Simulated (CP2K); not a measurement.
# SiHCl2OF (SMILES O[Si](F)(Cl)Cl): PBE/DZVP-MOLOPT-SR-GTH (core potential)

What is the vertical singlet–triplet gap of SiHCl2OF at PBE/DZVP-MOLOPT-SR-GTH (core potential)? 

Program for the calculation: CP2K 2026.2.

### Step 1. The molecule

SiHCl2OF has 6 atoms, charge 0, and is taken as a singlet. As SMILES, `O[Si](F)(Cl)Cl`. Geometry: relaxed at PBE0-D4/def2-TZVP. This is one conformer, not always the lowest.

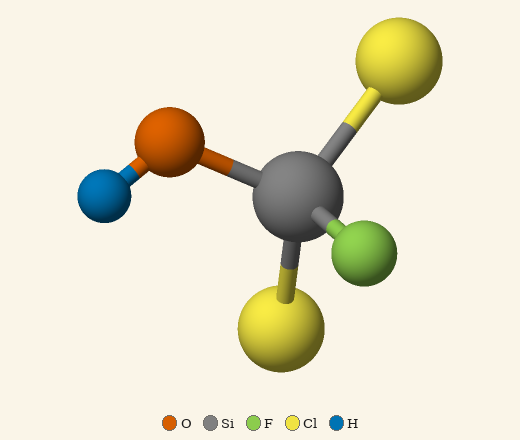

Viewed from a chosen angle; oxygen orange, silicon grey, fluorine green, chlorine yellow, hydrogen blue.

### Step 2. The energy at PBE/DZVP-MOLOPT-SR-GTH (core potential)

run.inp reads:

```
&FORCE_EVAL
   METHOD Quickstep
   &DFT
      BASIS_SET_FILE_NAME BASIS_MOLOPT
      POTENTIAL_FILE_NAME GTH_POTENTIALS
      &QS
         METHOD GPW
         EPS_DEFAULT 1.0E-10
      &END
      # plane-wave cutoff in Ry
      &MGRID
         CUTOFF 400
         REL_CUTOFF 50
         NGRIDS 4
      &END
      &POISSON
         PERIODIC NONE
         POISSON_SOLVER MULTIPOLE
      &END
      &SCF
         SCF_GUESS ATOMIC
         EPS_SCF 1.0E-06
         MAX_SCF 100
         ADDED_MOS 3
         &DIAGONALIZATION
            ALGORITHM STANDARD
         &END
         &MIXING
            METHOD PULAY_MIXING
            ALPHA 0.3
            NBUFFER 8
         &END
      &END
      &XC
         &XC_FUNCTIONAL PBE
         &END
      &END
      # extra output
      &PRINT
         &MOMENTS
            PERIODIC F
            REFERENCE COM
            MAX_MOMENT 1
         &END
         &MO ON
            ENERGIES T
            OCCUPATION_NUMBERS T
            NDIGITS 6
            &EACH
               QS_SCF 0
            &END
            ADD_LAST NUMERIC
         &END
         &HIRSHFELD OFF
         &END
      &END
   &END
   # atoms, cell and kinds
   &SUBSYS
      # box in angstrom
      &CELL
         ABC 9.5 10 10
         PERIODIC NONE
      &END
      &COORD
         O      3.925500     5.248200     5.958050
         Si     4.652700     4.807900     4.588150
         F      6.016400     4.067800     4.879950
         Cl     3.511900     3.521600     3.515950
         Cl     5.051200     6.478400     3.541050
         H      3.483600     4.579000     6.484050
      &END
      &KIND O
         BASIS_SET DZVP-MOLOPT-SR-GTH-q6
         POTENTIAL GTH-PBE-q6
      &END
      &KIND Si
         BASIS_SET DZVP-MOLOPT-SR-GTH-q4
         POTENTIAL GTH-PBE-q4
      &END
      &KIND F
         BASIS_SET DZVP-MOLOPT-SR-GTH-q7
         POTENTIAL GTH-PBE-q7
      &END
      &KIND Cl
         BASIS_SET DZVP-MOLOPT-SR-GTH-q7
         POTENTIAL GTH-PBE-q7
      &END
      &KIND H
         BASIS_SET DZVP-MOLOPT-SR-GTH-q1
         POTENTIAL GTH-PBE-q1
      &END
   &END
&END

&GLOBAL
   PROJECT run
   RUN_TYPE ENERGY
   PRINT_LEVEL MEDIUM
&END
```

On the command line:

```sh
OMP_NUM_THREADS=1 cp2k.psmp run.inp > run.out
```

The program printed, shortened:

```text
CP2K| version string:                                       CP2K version 2026.2
[...]
 GLOBAL| Method name                                                        CP2K
[...]
 GLOBAL| Run type                                                         ENERGY
[...]
 DFT| Spin restricted Kohn-Sham (RKS) calculation                            RKS
 DFT| Multiplicity                                                             1
[...]
 DFT| Charge                                                                   0
[...]
 FUNCTIONAL| PBE:
 QS| Method:                                                                 GPW
[...]
 QS| Density cutoff [a.u.]:                                                200.0
[...]
 QS| Relative density cutoff [a.u.]:                                        25.0
[...]
                             - Atoms:                                          6
[...]
                             - Spherical basis functions:                     70
[...]
 Number of electrons:                                                         32
[...]
     1 NoMix/Diag. 0.30E+00    0.9     1.41625733       -74.8263822431 -7.48E+01
[...]
    16 Pulay/Diag. 0.30E+00    1.0     0.00000079       -74.9464494593 -2.40E-06
  *** SCF run converged in    16 steps ***
[...]
  Overlap energy of the core charge distribution:               0.00000005697697
  Self energy of the core charge distribution:               -184.93464178310398
  Core Hamiltonian energy:                                     48.53204163540095
  Hartree energy:                                              77.14414408164134
  Exchange-correlation energy:                                -15.68799345024909
  Total energy:                                               -74.94644945933379
[...]
                     Mulliken Population Analysis
 #  Atom  Element  Kind  Atomic population                           Net charge
       1     O        1          6.301468                             -0.301468
       2     Si       2          3.468776                              0.531224
       3     F        3          7.261151                             -0.261151
       4     Cl       4          7.075861                             -0.075861
       5     Cl       4          7.057157                             -0.057157
       6     H        5          0.835586                              0.164414
 # Total charge                             32.000000                 -0.000000
[...]
  Dipole moment [Debye]
    X= -0.1176671E+01 Y= -0.6632410E+00 Z=  0.9309735E+00  Total=      1.6404737
 ENERGY| Total FORCE_EVAL ( QS ) energy [hartree]            -74.946449459333792
[...]
```

Run time: 17 s. Hardware: 1 thread of Arm Neoverse V2, shared host; peak memory 1.3 GiB.

### Step 3. The triplet, same level

run.inp reads:

```
&FORCE_EVAL
    METHOD QUICKSTEP
    &DFT
        BASIS_SET_FILE_NAME BASIS_MOLOPT
        POTENTIAL_FILE_NAME GTH_POTENTIALS
        CHARGE 0
        MULTIPLICITY 3
        UKS T
        &QS
            METHOD GPW
            EPS_DEFAULT 1.0E-10
        &END
        &MGRID
            CUTOFF 400
            REL_CUTOFF 50
            NGRIDS 4
        &END
        &POISSON
            PERIODIC NONE
            POISSON_SOLVER MULTIPOLE
        &END
        &SCF
            SCF_GUESS ATOMIC
            EPS_SCF 1.0E-06
            MAX_SCF 50
            &OT ON
                MINIMIZER CG
                PRECONDITIONER FULL_SINGLE_INVERSE
            &END
            &OUTER_SCF
                EPS_SCF 1.0E-06
                MAX_SCF 5
            &END
        &END
        &XC
            &XC_FUNCTIONAL PBE
            &END
        &END
        &PRINT
            &MOMENTS
                PERIODIC F
                REFERENCE COM
                MAX_MOMENT 1
            &END
            &MO_CUBES
                NLUMO 1
                NHOMO -1
                WRITE_CUBE F
            &END
            &HIRSHFELD OFF
            &END
        &END
    &END
    &SUBSYS
        &CELL
            ABC [angstrom] 9.5 10 10
            PERIODIC NONE
        &END
        &COORD
            UNIT bohr
            O     -0.9594140     0.8573687     2.1212176
            Si     0.4147949     0.0253223    -0.4675182
            F      2.9918144    -1.3732640     0.0839038
            Cl    -1.7410047    -2.4054324    -2.4936826
            Cl     1.1678507     3.1821098    -2.4462505
            H     -1.7944839    -0.4072360     3.1152135
        &END
        &TOPOLOGY
            &CENTER_COORDINATES
            &END
        &END
        &KIND O
            BASIS_SET DZVP-MOLOPT-SR-GTH-q6
            POTENTIAL GTH-PBE-q6
        &END
        &KIND Si
            BASIS_SET DZVP-MOLOPT-SR-GTH-q4
            POTENTIAL GTH-PBE-q4
        &END
        &KIND F
            BASIS_SET DZVP-MOLOPT-SR-GTH-q7
            POTENTIAL GTH-PBE-q7
        &END
        &KIND Cl
            BASIS_SET DZVP-MOLOPT-SR-GTH-q7
            POTENTIAL GTH-PBE-q7
        &END
        &KIND H
            BASIS_SET DZVP-MOLOPT-SR-GTH-q1
            POTENTIAL GTH-PBE-q1
        &END
    &END
&END
&GLOBAL
    PROJECT_NAME run
    RUN_TYPE ENERGY
    PRINT_LEVEL MEDIUM
&END
```

On the command line:

```sh
OMP_NUM_THREADS=1 cp2k.psmp -i run.inp -o run.out
```

The program printed, shortened:

```text
CP2K| version string:                                       CP2K version 2026.2
[...]
 GLOBAL| Method name                                                        CP2K
[...]
 GLOBAL| Run type                                                         ENERGY
[...]
 DFT| Spin unrestricted (spin-polarized) Kohn-Sham calculation               UKS
 DFT| Multiplicity                                                             3
[...]
 DFT| Charge                                                                   0
[...]
 FUNCTIONAL| PBE:
 QS| Method:                                                                 GPW
[...]
 QS| Density cutoff [a.u.]:                                                200.0
[...]
 QS| Relative density cutoff [a.u.]:                                        25.0
[...]
                             - Atoms:                                          6
[...]
                             - Spherical basis functions:                     70
[...]
 Number of electrons:                                                         17
[...]
     1 OT CG       0.80E-01    1.5     0.07056947       -72.5453179410 -7.25E+01
[...]
    27 OT CG       0.13E+00    1.6     0.00000094       -74.6705944777 -1.88E-10
  *** SCF run converged in    27 steps ***
[...]
  Overlap energy of the core charge distribution:               0.00000005697702
  Self energy of the core charge distribution:               -184.93464178310398
  Core Hamiltonian energy:                                     49.00174131187879
  Hartree energy:                                              76.96728944353261
  Exchange-correlation energy:                                -15.70498350697184
  Total energy:                                               -74.67059447768740
[...]
  Dipole moment [Debye]
    X= -0.1309951E+01 Y= -0.5196111E+00 Z=  0.7027157E+00  Total=      1.5747308
[...]
 HOMO - LUMO gap [eV] :    0.144186
 ENERGY| Total FORCE_EVAL ( QS ) energy [hartree]            -74.670594477687402
[...]
```

It took 3.2 min on 1 thread of Arm Neoverse V2, shared host; peak memory 0.98 GiB.

### Step 4. Summary of results

At PBE/DZVP-MOLOPT-SR-GTH (core potential):

```
                                        quantity         value
                           singlet: total energy  -74.94645 Eh
                          singlet: dipole moment        1.64 D
                            singlet: HOMO energy      -8.09 eV
                            singlet: LUMO energy      -0.50 eV
                          singlet: HOMO–LUMO gap       7.60 eV
                           triplet: total energy  -74.67059 Eh
                          triplet: dipole moment        1.57 D
     triplet: HOMO energy (highest over α and β)      -0.53 eV
                                   triplet: ⟨S²⟩         2.003
vertical energy of the triplet above the singlet      7.506 eV
```

**Reading.** At this shape the triplet lies 7.51 eV (173 kcal/mol) above the singlet.
